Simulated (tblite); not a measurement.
Geometry relaxation, with input and output: TaNH3O2F (part 1 of 2)

- system: TaNH3O2F
- method: GFN2-xTB, R-SCC, ALPB solvent toluene (tblite 0.8.0)

The run did not end well. The geometry comes from this level: GFN2-xTB.

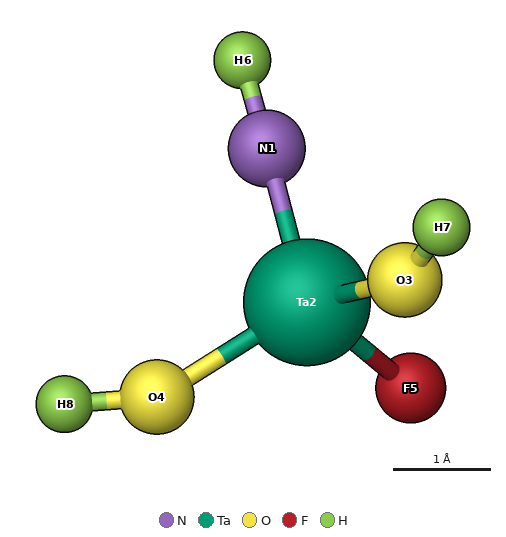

*The starting structure (ball-and-stick view, seen at a tilt; atoms are numbered from 1 in the order of the input). Sticks mark near contacts.*

Input (script.py):
```python
# GFN2-xTB geometry optimisation with ASE
import json
import numpy as np
from ase.io import read
from tblite.ase import TBLite
from ase.units import Hartree
from ase.units import Debye
from ase.optimize import MDMin

system = read("geom.xyz")
start = system.get_positions()

system.calc = TBLite(
    method="GFN2-xTB",
    multiplicity=1,
    solvation=("alpb", "toluene"),
    verbosity=0,
)
opt = MDMin(system, trajectory="opt.traj", logfile="-")
done = opt.run(fmax=0.05, steps=300)
print("converged:", done, "after", opt.nsteps, "steps")
print(f"Potential energy: {system.get_potential_energy() / Hartree:.6f} Eh")
print(f"Dipole: {np.linalg.norm(system.get_dipole_moment()) / Debye:.4f} D")
print("Charges:", np.round(system.get_charges(), 4))
print("Final positions (angstrom):")
for a in system:
    print(f"{a.symbol:<2} {a.x:12.6f} {a.y:12.6f} {a.z:12.6f}")
print(f"largest displacement {np.linalg.norm(system.positions - start, axis=1).max():.4f} angstrom")
json.dump(dict(energy=system.get_potential_energy(), forces=system.get_forces().tolist(), dipole=system.get_dipole_moment().tolist(), charges=system.get_charges().tolist(),
               symbols=system.get_chemical_symbols(), start=start.tolist(), final=system.positions.tolist(), success=bool(done)), open("results.json", "w"))
```

File geom.xyz:
```
8

N     -1.153790     0.742980     0.801810
Ta     0.141000     0.182100    -0.298500
O      1.727840    -0.021250     0.637140
O     -0.412560    -1.360180    -1.167820
F      0.361860     1.579860    -1.589840
H     -1.868410     1.015350     1.458120
H      2.235840    -0.057600     1.448100
H     -1.031770    -2.081270    -1.288990
```

Run on 1 thread of Intel Xeon @ 2.50GHz (Skylake/Cascade Lake), 189 GiB of memory available, shared host.

Launch command:
```bash
python script.py
```

The program's output:
```
Step     Time          Energy          fmax
MDMin:    0 19:18:55     -526.142587        0.187575
MDMin:    1 19:18:56     -526.143584        0.116355
MDMin:    2 19:18:56     -526.142738        0.342996
MDMin:    3 19:18:56     -526.136420        0.891381
MDMin:    4 19:18:56     -526.114630        1.905240
MDMin:    5 19:18:56     -526.015345        4.203235
MDMin:    6 19:18:56     -525.541272        9.990443
MDMin:    7 19:18:56     -524.944490       13.454284
MDMin:    8 19:18:56     -525.560972        5.856143
MDMin:    9 19:18:56     -525.948823        3.800225
MDMin:   10 19:18:56     -526.045925        3.409610
MDMin:   11 19:18:56     -526.024368        4.182788
MDMin:   12 19:18:56     -525.802429        7.458897
MDMin:   13 19:18:56     -524.518832       17.563998
MDMin:   14 19:18:56     -525.667918        4.746103
MDMin:   15 19:18:56     -526.035121        2.494585
MDMin:   16 19:18:56     -526.076056        3.034408
MDMin:   17 19:18:56     -525.982338        4.879073
MDMin:   18 19:18:56     -525.470188       10.705994
MDMin:   19 19:18:56     -525.139508       11.755652
MDMin:   20 19:18:56     -525.486397        6.748262
MDMin:   21 19:18:56     -525.870635        4.404796
MDMin:   22 19:18:56     -526.006911        3.646518
MDMin:   23 19:18:56     -526.014395        4.081559
MDMin:   24 19:18:56     -525.869337        6.421149
MDMin:   25 19:18:56     -525.100286       13.170655
MDMin:   26 19:18:56     -525.443080        7.941594
MDMin:   27 19:18:56     -525.721483        6.005089
MDMin:   28 19:18:56     -525.890444        4.771111
MDMin:   29 19:18:56     -525.948742        4.799203
MDMin:   30 19:18:56     -525.891698        5.870466
MDMin:   31 19:18:56     -525.547076        9.402061
MDMin:   32 19:18:56     -524.982421       13.022693
MDMin:   33 19:18:56     -525.567058        6.143823
MDMin:   34 19:18:56     -525.924209        3.488713
MDMin:   35 19:18:56     -526.062991        2.780650
MDMin:   36 19:18:56     -526.055029        3.483443
MDMin:   37 19:18:56     -525.915458        5.741571
MDMin:   38 19:18:56     -525.186926       12.901838
MDMin:   39 19:18:56     -525.418410        8.699404
MDMin:   40 19:18:56     -525.623053        6.401857
MDMin:   41 19:18:56     -525.874258        4.924962
MDMin:   42 19:18:56     -525.953563        4.638175
MDMin:   43 19:18:56     -525.936901        5.207965
MDMin:   44 19:18:56     -525.720115        7.981992
MDMin:   45 19:18:56     -524.707964       15.637317
MDMin:   46 19:18:56     -525.619615        4.929430
MDMin:   47 19:18:56     -526.001380        2.799278
MDMin:   48 19:18:56     -526.078897        2.623390
MDMin:   49 19:18:56     -526.049271        3.531257
MDMin:   50 19:18:56     -525.845571        6.794764
MDMin:   51 19:18:56     -524.728514       15.857788
MDMin:   52 19:18:56     -525.606969        5.555897
MDMin:   53 19:18:56     -525.960122        3.543354
MDMin:   54 19:18:56     -526.044706        3.286527
MDMin:   55 19:18:56     -526.024376        3.975942
MDMin:   56 19:18:56     -525.827340        6.980697
MDMin:   57 19:18:56     -524.764588       15.559742
MDMin:   58 19:18:56     -525.599121        5.639175
MDMin:   59 19:18:56     -525.954856        3.596582
MDMin:   60 19:18:56     -526.042907        3.305973
MDMin:   61 19:18:56     -526.025864        3.945295
MDMin:   62 19:18:56     -525.839127        6.841643
MDMin:   63 19:18:56     -524.835804       15.069091
MDMin:   64 19:18:56     -525.575150        6.050304
MDMin:   65 19:18:56     -525.922881        3.998840
MDMin:   66 19:18:56     -526.022460        3.588042
MDMin:   67 19:18:56     -526.013185        4.128562
MDMin:   68 19:18:56     -525.838590        6.811629
MDMin:   69 19:18:56     -524.916157       14.458919
MDMin:   70 19:18:56     -525.544366        6.506380
MDMin:   71 19:18:56     -525.882914        4.435180
MDMin:   72 19:18:56     -525.998336        3.856570
MDMin:   73 19:18:57     -525.997882        4.325167
MDMin:   74 19:18:57     -525.836943        6.775932
MDMin:   75 19:18:57     -525.004440       13.764507
MDMin:   76 19:18:57     -525.503539        7.069619
MDMin:   77 19:18:57     -525.826468        4.986807
MDMin:   78 19:18:57     -525.964569        4.159111
MDMin:   79 19:18:57     -525.981648        4.485748
MDMin:   80 19:18:57     -525.854521        6.482251
MDMin:   81 19:18:57     -525.207563       12.196185
MDMin:   82 19:18:57     -525.373839        8.738586
MDMin:   83 19:18:57     -525.612236        6.773041
MDMin:   84 19:18:57     -525.830783        4.951794
MDMin:   85 19:18:57     -525.950449        4.503910
MDMin:   86 19:18:57     -525.940374        5.097889
MDMin:   87 19:18:57     -525.762684        7.288858
MDMin:   88 19:18:57     -524.927183       14.314388
MDMin:   89 19:18:57     -525.576140        6.389558
MDMin:   90 19:18:57     -525.906332        3.702197
MDMin:   91 19:18:57     -526.045224        3.170608
MDMin:   92 19:18:57     -526.041550        3.771965
MDMin:   93 19:18:57     -525.899194        5.972326
MDMin:   94 19:18:57     -525.169325       13.070809
MDMin:   95 19:18:57     -525.445048        8.348768
MDMin:   96 19:18:57     -525.680213        5.938555
MDMin:   97 19:18:57     -525.911847        4.632239
MDMin:   98 19:18:57     -525.970062        4.562503
MDMin:   99 19:18:57     -525.933164        5.317669
MDMin:  100 19:18:57     -525.661015        8.627872
MDMin:  101 19:18:57     -524.854867       14.328769
MDMin:  102 19:18:57     -525.585298        5.361658
MDMin:  103 19:18:57     -525.976545        3.096373
MDMin:  104 19:18:57     -526.068119        2.787627
MDMin:  105 19:18:57     -526.048548        3.515840
MDMin:  106 19:18:57     -525.874661        6.418486
MDMin:  107 19:18:57     -524.942396       14.330727
MDMin:  108 19:18:57     -525.526524        6.825067
MDMin:  109 19:18:57     -525.850115        4.788049
MDMin:  110 19:18:57     -525.976149        4.084872
MDMin:  111 19:18:57     -525.984279        4.482538
MDMin:  112 19:18:57     -525.839182        6.691948
MDMin:  113 19:18:57     -525.101893       12.993728
MDMin:  114 19:18:57     -525.449121        7.783108
MDMin:  115 19:18:57     -525.743633        5.714498
MDMin:  116 19:18:57     -525.915054        4.501336
MDMin:  117 19:18:57     -525.966156        4.561653
MDMin:  118 19:18:57     -525.902579        5.759788
MDMin:  119 19:18:57     -525.537789        9.472100
MDMin:  120 19:18:57     -524.991282       12.911079
MDMin:  121 19:18:57     -525.562642        6.155883
MDMin:  122 19:18:57     -525.923777        3.474747
MDMin:  123 19:18:57     -526.063858        2.723817
MDMin:  124 19:18:57     -526.057746        3.401409
MDMin:  125 19:18:57     -525.928085        5.544113
MDMin:  126 19:18:57     -525.262812       12.278303
MDMin:  127 19:18:57     -525.356756        9.366711
MDMin:  128 19:18:57     -525.516355        7.149768
MDMin:  129 19:18:57     -525.813251        5.202543
MDMin:  130 19:18:57     -525.948191        4.380783
MDMin:  131 19:18:57     -525.967404        4.673053
MDMin:  132 19:18:57     -525.845722        6.558050
MDMin:  133 19:18:57     -525.232338       11.967193
MDMin:  134 19:18:57     -525.360749        8.890455
MDMin:  135 19:18:57     -525.591457        6.908848
MDMin:  136 19:18:57     -525.821239        4.960217
MDMin:  137 19:18:57     -525.953589        4.413315
MDMin:  138 19:18:57     -525.950221        4.950118
MDMin:  139 19:18:57     -525.792393        6.972491
MDMin:  140 19:18:57     -525.046115       13.494573
MDMin:  141 19:18:57     -525.518923        7.227284
MDMin:  142 19:18:57     -525.822210        4.586487
MDMin:  143 19:18:57     -525.998916        3.752619
MDMin:  144 19:18:57     -526.011227        4.175914
MDMin:  145 19:18:58     -525.890547        5.992065
MDMin:  146 19:18:58     -525.283296       12.027302
MDMin:  147 19:18:58     -525.358555        9.305628
MDMin:  148 19:18:58     -525.531033        7.015580
MDMin:  149 19:18:58     -525.827702        5.079269
MDMin:  150 19:18:58     -525.956637        4.325922
MDMin:  151 19:18:58     -525.970648        4.648135
MDMin:  152 19:18:58     -525.840431        6.646536
MDMin:  153 19:18:58     -525.185401       12.332743
MDMin:  154 19:18:58     -525.399425        8.422145
MDMin:  155 19:18:58     -525.661320        6.370795
MDMin:  156 19:18:58     -525.867494        4.744507
MDMin:  157 19:18:58     -525.960567        4.478594
MDMin:  158 19:18:58     -525.938514        5.195535
MDMin:  159 19:18:58     -525.722917        7.725832
MDMin:  160 19:18:58     -524.712429       15.826590
MDMin:  161 19:18:58     -525.647764        5.107668
MDMin:  162 19:18:58     -525.999347        2.944061
MDMin:  163 19:18:58     -526.083877        2.646822
MDMin:  164 19:18:58     -526.027459        4.210980
MDMin:  165 19:18:58     -525.703653        8.251465
MDMin:  166 19:18:58     -524.674244       16.246360
MDMin:  167 19:18:58     -525.662201        4.766666
MDMin:  168 19:18:58     -526.017736        2.786801
MDMin:  169 19:18:58     -526.063397        3.343673
MDMin:  170 19:18:58     -525.905130        6.146932
MDMin:  171 19:18:58     -525.026287       13.886164
MDMin:  172 19:18:58     -525.499693        7.326641
MDMin:  173 19:18:58     -525.800786        5.327479
MDMin:  174 19:18:58     -525.947358        4.388926
MDMin:  175 19:18:58     -525.972471        4.636081
MDMin:  176 19:18:58     -525.862710        6.400015
MDMin:  177 19:18:58     -525.292321       11.569842
MDMin:  178 19:18:58     -525.318315        9.465862
MDMin:  179 19:18:58     -525.501268        7.599044
MDMin:  180 19:18:58     -525.761549        5.207891
MDMin:  181 19:18:58     -525.950626        4.250057
MDMin:  182 19:18:58     -525.974643        4.532276
MDMin:  183 19:18:58     -525.881586        5.950112
MDMin:  184 19:18:58     -525.403377       10.828385
MDMin:  185 19:18:58     -525.227080       10.640861
MDMin:  186 19:18:58     -525.436662        7.328935
MDMin:  187 19:18:58     -525.808883        4.823236
MDMin:  188 19:18:58     -525.979343        3.723352
MDMin:  189 19:18:58     -526.011833        3.922138
MDMin:  190 19:18:58     -525.923860        5.568409
MDMin:  191 19:18:58     -525.463365       10.163376
MDMin:  192 19:18:58     -525.080752       11.965800
MDMin:  193 19:18:58     -525.520245        6.711299
MDMin:  194 19:18:58     -525.872435        3.760317
MDMin:  195 19:18:58     -526.038881        3.051841
MDMin:  196 19:18:58     -526.043638        3.567515
MDMin:  197 19:18:58     -525.932398        5.412400
MDMin:  198 19:18:58     -525.365206       11.342518
MDMin:  199 19:18:58     -525.253190       10.434666
MDMin:  200 19:18:58     -525.424416        7.546033
MDMin:  201 19:18:58     -525.785586        5.078173
MDMin:  202 19:18:58     -525.965214        3.871829
MDMin:  203 19:18:58     -526.005254        4.020620
MDMin:  204 19:18:58     -525.926158        5.527858
MDMin:  205 19:18:58     -525.500834        9.849503
MDMin:  206 19:18:58     -525.031427       12.486670
MDMin:  207 19:18:58     -525.544283        6.399654
MDMin:  208 19:18:58     -525.902378        3.590005
MDMin:  209 19:18:58     -526.053503        2.868360
MDMin:  210 19:18:59     -526.054033        3.426140
MDMin:  211 19:18:59     -525.938931        5.365325
MDMin:  212 19:18:59     -525.349965       11.532306
MDMin:  213 19:18:59     -525.272263       10.261017
MDMin:  214 19:18:59     -525.415754        7.698803
MDMin:  215 19:18:59     -525.768963        5.250956
MDMin:  216 19:18:59     -525.955621        3.964485
MDMin:  217 19:18:59     -526.001796        4.067927
MDMin:  218 19:18:59     -525.931018        5.457541
MDMin:  219 19:18:59     -525.538117        9.533256
MDMin:  220 19:18:59     -524.976830       13.054991
MDMin:  221 19:18:59     -525.567780        6.087955
MDMin:  222 19:18:59     -525.929536        3.441202
MDMin:  223 19:18:59     -526.066628        2.683389
MDMin:  224 19:18:59     -526.058032        3.409594
MDMin:  225 19:18:59     -525.922019        5.633656
MDMin:  226 19:18:59     -525.223710       12.595270
MDMin:  227 19:18:59     -525.389790        8.995924
MDMin:  228 19:18:59     -525.579044        6.702426
MDMin:  229 19:18:59     -525.851295        5.005426
MDMin:  230 19:18:59     -525.954898        4.484922
MDMin:  231 19:18:59     -525.953856        4.926974
MDMin:  232 19:18:59     -525.785886        7.267707
MDMin:  233 19:18:59     -524.956322       13.960817
MDMin:  234 19:18:59     -525.535883        6.497731
MDMin:  235 19:18:59     -525.885862        4.317889
MDMin:  236 19:18:59     -526.006733        3.697171
MDMin:  237 19:18:59     -526.009152        4.126515
MDMin:  238 19:18:59     -525.863335        6.462308
MDMin:  239 19:18:59     -525.110053       12.996381
MDMin:  240 19:18:59     -525.441439        7.928294
MDMin:  241 19:18:59     -525.725013        5.885901
MDMin:  242 19:18:59     -525.903180        4.587446
MDMin:  243 19:18:59     -525.962958        4.576012
MDMin:  244 19:18:59     -525.915326        5.570970
MDMin:  245 19:18:59     -525.609689        8.827542
MDMin:  246 19:18:59     -524.864336       14.183479
MDMin:  247 19:18:59     -525.607422        5.537148
MDMin:  248 19:18:59     -525.971016        3.168124
MDMin:  249 19:18:59     -526.086440        2.347906
MDMin:  250 19:18:59     -526.060911        3.452454
MDMin:  251 19:18:59     -525.874913        6.299013
MDMin:  252 19:18:59     -524.895786       15.155545
MDMin:  253 19:18:59     -525.585078        6.507390
MDMin:  254 19:18:59     -525.896718        3.959265
MDMin:  255 19:18:59     -526.032793        3.462952
MDMin:  256 19:18:59     -526.026554        4.076596
MDMin:  257 19:18:59     -525.863508        6.447228
MDMin:  258 19:18:59     -525.026887       14.158223
MDMin:  259 19:18:59     -525.535936        7.166840
MDMin:  260 19:18:59     -525.831273        4.613287
MDMin:  261 19:18:59     -525.998386        3.881044
MDMin:  262 19:18:59     -526.005434        4.343916
MDMin:  263 19:18:59     -525.864340        6.379865
MDMin:  264 19:18:59     -525.152410       13.106737
MDMin:  265 19:18:59     -525.465219        8.066464
MDMin:  266 19:18:59     -525.721589        5.577136
MDMin:  267 19:18:59     -525.938410        4.420433
MDMin:  268 19:18:59     -525.980446        4.516230
MDMin:  269 19:18:59     -525.911696        5.663424
MDMin:  270 19:18:59     -525.524589        9.932885
MDMin:  271 19:18:59     -525.094451       12.077081
MDMin:  272 19:19:00     -525.507439        6.420491
MDMin:  273 19:19:00     -525.900027        3.984524
MDMin:  274 19:19:00     -526.029482        3.308002
MDMin:  275 19:19:00     -526.034217        3.712649
MDMin:  276 19:19:00     -525.905473        5.966969
MDMin:  277 19:19:00     -525.230250       12.163011
MDMin:  278 19:19:00     -525.346897        9.142711
MDMin:  279 19:19:00     -525.547700        7.292992
MDMin:  280 19:19:00     -525.784770        5.182312
MDMin:  281 19:19:00     -525.943669        4.446117
MDMin:  282 19:19:00     -525.953838        4.845470
MDMin:  283 19:19:00     -525.830265        6.541236
MDMin:  284 19:19:00     -525.229723       12.133133
MDMin:  285 19:19:00     -525.396429        8.773509
MDMin:  286 19:19:00     -525.614911        6.326677
MDMin:  287 19:19:00     -525.881806        4.706407
MDMin:  288 19:19:00     -525.968106        4.372280
MDMin:  289 19:19:00     -525.956588        4.894636
MDMin:  290 19:19:00     -525.763968        7.511127
MDMin:  291 19:19:00     -524.811283       14.945968
MDMin:  292 19:19:00     -525.588634        5.604342
MDMin:  293 19:19:00     -525.957728        3.429585
MDMin:  294 19:19:00     -526.051058        3.095800
MDMin:  295 19:19:00     -526.038791        3.669167
MDMin:  296 19:19:00     -525.878803        6.337327
MDMin:  297 19:19:00     -525.034427       13.628017
MDMin:  298 19:19:00     -525.481340        7.440230
MDMin:  299 19:19:00     -525.783485        5.403325
MDMin:  300 19:19:00     -525.936798        4.391250
converged: False after 300 steps
Potential energy: -19.327821 Eh
Dipole: 4.5147 D
Charges: [-0.4761  1.1384 -0.5753 -0.576  -0.4348  0.2341  0.3448  0.3449]
Final positions (angstrom):
N     -1.197776     0.791942     0.817286
Ta     0.174546     0.171637    -0.329427
O      1.737240    -0.020091     0.622199
O     -0.400667    -1.361746    -1.177493
F      0.371806     1.598180    -1.630549
H     -1.874580     0.991238     1.489749
H      2.227104    -0.075379     1.466098
H     -1.037664    -2.095793    -1.257844
largest displacement 0.0676 angstrom
```

Trajectory as extended XYZ (Å, eV, eV/Å), 26 of the 301 frames kept, from step=0 to step=300:
```
8
Properties=species:S:1:pos:R:3:forces:R:3 step=0 energy=-526.14259
N    -1.1538    0.7430    0.8018    0.0316   0.0117  -0.0331
Ta    0.1410    0.1821   -0.2985   -0.0455  -0.1119   0.1435
O     1.7278   -0.0213    0.6371   -0.0230   0.0181  -0.0961
O    -0.4126   -1.3602   -1.1678    0.0535   0.0507  -0.0318
F     0.3619    1.5799   -1.5898    0.0236   0.1090  -0.1150
H    -1.8684    1.0153    1.4581   -0.0174  -0.0110   0.0245
H     2.2358   -0.0576    1.4481    0.0321  -0.0108   0.0934
H    -1.0318   -2.0813   -1.2890   -0.0549  -0.0557   0.0146
8
Properties=species:S:1:pos:R:3:forces:R:3 step=12 energy=-525.80243
N    -1.2039    0.7711    0.8416    5.3144  -2.0247  -4.8262
Ta    0.1676    0.1638   -0.3159   -2.2319   0.9727   1.9039
O     1.7392   -0.0202    0.6349    0.0819   0.0060   0.0636
O    -0.4101   -1.3648   -1.1791   -0.0901  -0.1193  -0.0551
F     0.3669    1.5906   -1.6056    0.0237   0.0405  -0.0611
H    -1.8589    1.0059    1.4534   -3.1553   1.0827   2.9910
H     2.2362   -0.0596    1.4560   -0.0053  -0.0095  -0.0245
H    -1.0370   -2.0867   -1.2853    0.0626   0.0516   0.0083
```

The tblite run behind this (8 atoms in its input) lasted 6 s of wall time on one thread of Intel Xeon at 2.5 GHz (Skylake/Cascade Lake). The machine was shared, so the time is rough.
